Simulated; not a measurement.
A series of calculations on ZnHBrCl$_{2}$

### Relaxation

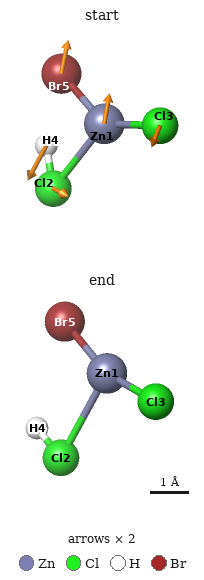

The structure of ZnHBrCl2 (started from a transition state, displaced along its imaginary mode) before (top) and after (bottom) a relaxation, at one scale. The orange arrows give the displacements, 2 times their true length.

A ball-and-stick model, seen from a free direction.

Level of theory: RKS PBE0-D4/def2-TZVP. (force threshold 0.005 eV/Å; at most 200 steps)

> Describe what moved and what it gained.

H4 moves most after the best rigid fit: 0.56 Å. By element the largest moves are H 0.56 Å, Br 0.46 Å, Zn 0.41 Å, Cl 0.32 Å. Among the contacts that change: H4–Br5 1.948 → 2.929 Å, Cl2–Br5 3.070 → 3.645 Å, Zn1–Cl2 2.459 → 2.700 Å, Cl2–H4 1.223 → 1.288 Å. Bond angles that change, for instance: Cl2–Zn1–Cl3 133.9° → 102.5°, Zn1–Cl2–H4 64.9° → 85.5°, Cl3–Zn1–Br5 144.9° → 163.3°. After 10 accepted moves (11 points after the start) the energy has fallen by 56.3 kJ/mol. The largest force component goes from 4.5 to 0.0017 eV/Å. The line search rejected the trial step at point 10 of the run, counted from 0.

### Relaxation

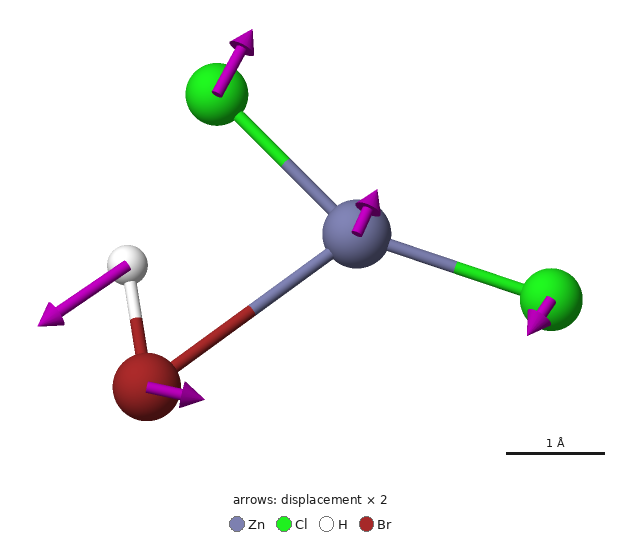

This is a relaxation of ZnHBrCl₂ (started from a transition state, displaced along its imaginary mode). The starting structure is drawn; purple arrows show the displacements, magnified 2 times. The two geometries are superimposed by the best rigid fit.

A ball-and-stick model, seen at a tilt.

All numbers below come from an electronic-structure code, RKS PBE0-D4/def2-TZVP.

Input file:
```yaml
crystal:
  periodic: [false, false, false]
  atoms:
    - {symbol: Zn, position_ang: [-0.641990, 0.278694, -0.446979]}
    - {symbol: Cl, position_ang: [0.539470, 1.730833, 0.473182]}
    - {symbol: Cl, position_ang: [-2.283656, -0.334155, -1.637016]}
    - {symbol: H, position_ang: [1.278159, -0.178806, 0.900741]}
    - {symbol: Br, position_ang: [1.107917, -1.496666, 0.710072]}
basis:
  gaussian: {orbitals: def2-TZVP}
hamiltonian: {xc: pbe0, dispersion: d4}
relax: {f_tol: 0.005, max_steps: 200}
```

Launched with:
```bash
dft run in.yaml --threads 8 --pin off --events-out ev --progress --plain --max-ram 19148MiB
```

**Which element moves most?**

Hydrogen: up to 0.58 Å, against 0.40 Å for chlorine.

**What happened in the run?**

Over 8 accepted moves (9 points after the start) the energy falls by 31.7 kJ/mol. The largest force component goes from 3.5 to 0.001 eV/Å. The line search rejected the trial step at point 3 of the run, counted from 0. The atom that moves furthest after the best rigid fit is H4 (0.58 Å). Largest moves by element: H 0.58 Å, Cl 0.40 Å, Br 0.31 Å, Zn 0.27 Å. Near-neighbour distances that change, for instance: H4–Br5 1.342 → 1.427 Å, Zn1–Br5 2.748 → 2.813 Å, Zn1–Cl2 2.086 → 2.117 Å, Zn1–Cl3 2.118 → 2.106 Å. Among the angles between lasting bonds that change: Zn1–Br5–H4 60.4° → 86.9°, Cl3–Zn1–Br5 122.9° → 101.6°, Cl2–Zn1–Br5 84.5° → 95.6°.

### Reaction

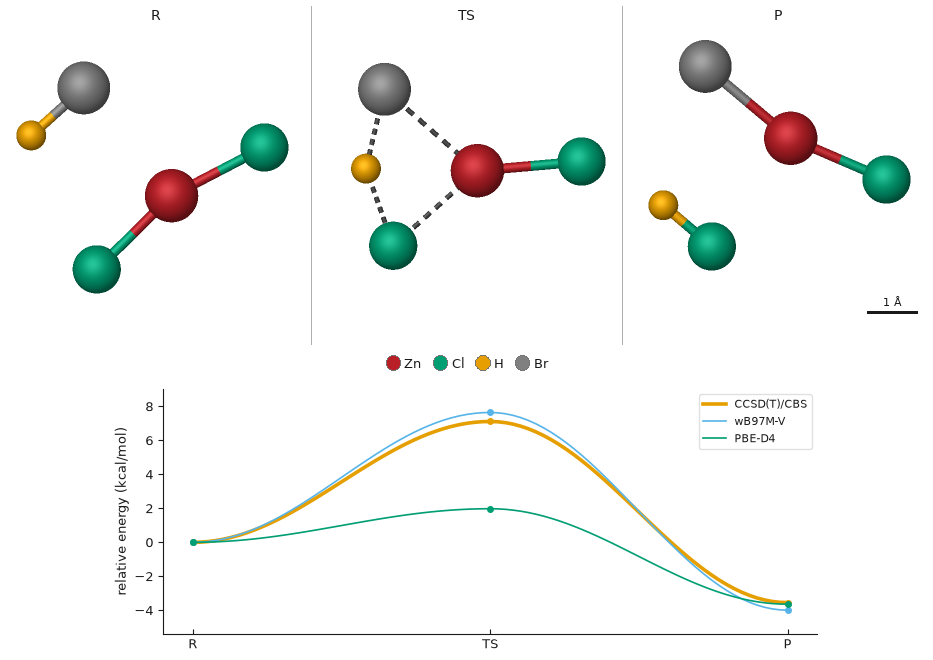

A reaction step of ZnHBrCl2, with its energy diagram. The picture is a ball-and-stick view, seen at a tilt. Dashed sticks mark bonds that form or break.

Stationary points at PBE0-D4/def2-TZVP, single-point energies with CCSD(T)/CBS, wB97M-V, PBE-D4 (def2-TZVPP where no basis is named). The energies are electronic, without zero-point or thermal terms, and both ends are the minima reached downhill from the saddle, with any fragments still in contact. CCSD(T)/CBS stands for a frozen core with 3s3p of Cu, Zn: MP2 correlation extrapolated from def2-TZVPP and def2-QZVPP, CCSD(T) minus MP2 from the smaller set.

What happens, and what does it cost?

Answer. Counted by bonded pieces, R holds HBr + ZnCl₂ and P holds HCl + ZnBrCl. From R over the saddle to P, bonds form: Br–Zn (2.81 → 2.50 → 2.26 Å), Cl–H (3.02 → 1.66 → 1.29 Å). Bonds break: Cl–Zn (2.12 → 2.27 → 2.70 Å), Br–H (1.43 → 1.64 → 2.93 Å). The saddle has one imaginary mode, 322i cm⁻¹. With CCSD(T)/CBS the barrier is 7.1 kcal/mol from R and 10.7 kcal/mol from P, and P lies 3.5 kcal/mol below R.

```
      level  barrier from R (kcal/mol)  barrier from P (kcal/mol)  P less R (kcal/mol)
CCSD(T)/CBS                        7.1                       10.7                 −3.5
    wB97M-V                        7.6                       11.6                 −4.0
     PBE-D4                        2.0                        5.6                 −3.6
```

Against CCSD(T)/CBS, wB97M-V comes closest on the barrier from R (+0.5 kcal/mol) and PBE-D4 misses most (−5.1 kcal/mol).

Wall-clock times with 5 atoms in the input, where recorded: PBE-D4/def2-TZVPP (3 runs), 2.1 to 2.7 s each; wB97M-V/def2-TZVPP (3 runs), 8 to 9 s each; PBE0-D4/def2-TZVP (2 runs), 55 to 73 s each; PBE0-D4/def2-TZVP vibrational analysis (3 runs), 1.9 to 2.8 min each. They ran on 8 threads of Intel Xeon at 2.5 GHz. Each time covers all that its run computed. The hosts were shared with other jobs. The program was a development build.
